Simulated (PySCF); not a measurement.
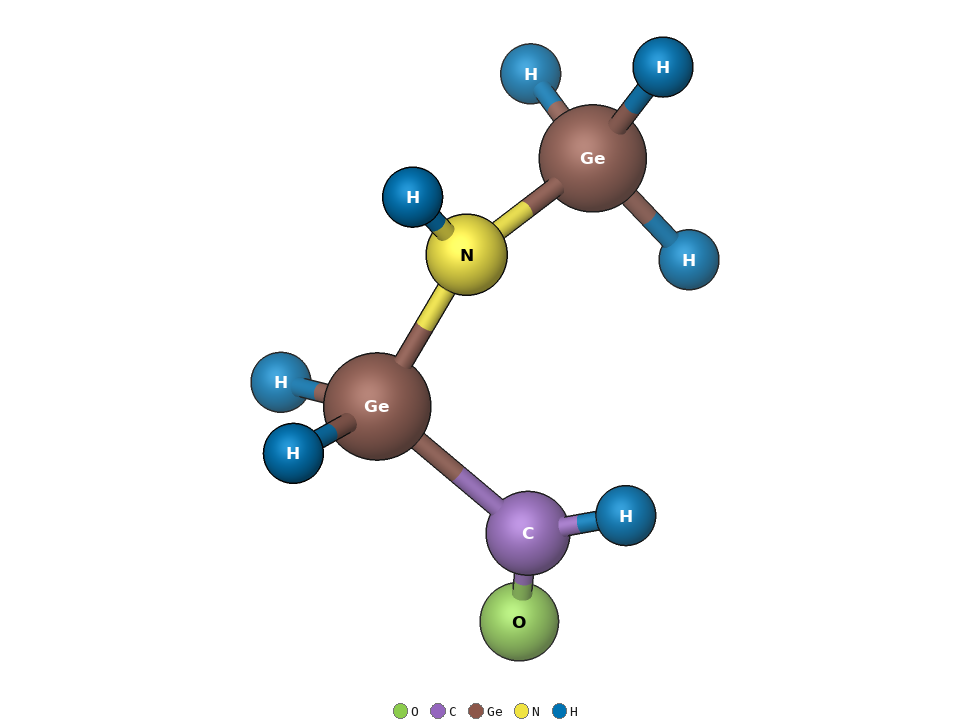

A ball-and-stick model of a molecule. Every bond is drawn as one stick, whatever its order.

Geometry: an end point of a reaction path computed with GFN2-xTB.

Description:

Formula CH7Ge2NO. SMILES: `O=[CH][GeH2][NH][GeH3]`. Coordination, clear cases only: 1 C trigonal planar; 2 Ge tetrahedral.

Time and hardware: the PBE0/pcSseg-1 NMR shielding run behind this (12 atoms in its input) took 16 s of wall time on one thread of AMD EPYC 9R14, with a peak memory of 0.8 GiB. The host was shared, so the time is rough.
